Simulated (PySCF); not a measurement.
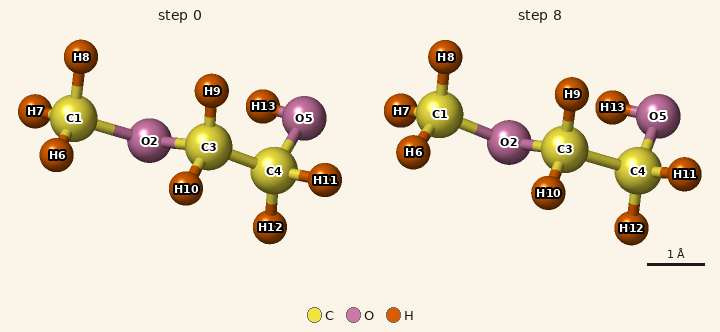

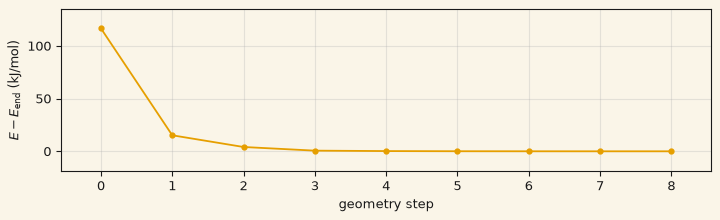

First and last geometry of a relaxation of C₃H₈O₂, with the history of the run. The picture is a ball-and-stick view, seen from a free direction.

The start comes from MMFF94s. Its atoms were then displaced at random by about 0.03 Å.

Computed with PySCF, PBE0-D3(BJ)/def2-SVP geometry optimisation, gas phase. 

**Read the history and describe the run.**

It converged. The energy falls by 116.6 kJ/mol in 8 geometry steps. The largest move after the best rigid fit is that of H13, 0.19 Å. Largest moves by element: H 0.19 Å, C 0.14 Å, O 0.12 Å. Some distances before and after: C3–C4 1.369 → 1.511 Å, C1–H6 0.985 → 1.108 Å, C1–O2 1.497 → 1.393 Å, O2–C3 1.465 → 1.402 Å. Among the angles between lasting bonds that change: O5–C4–H12 104.0° → 112.0°, C3–C4–H12 115.7° → 108.6°, H6–C1–H7 115.2° → 108.4°. The run took 44 s on 1 thread of Intel(R) Xeon(R) Platinum 8259CL CPU @ 2.50GHz, on a shared host.
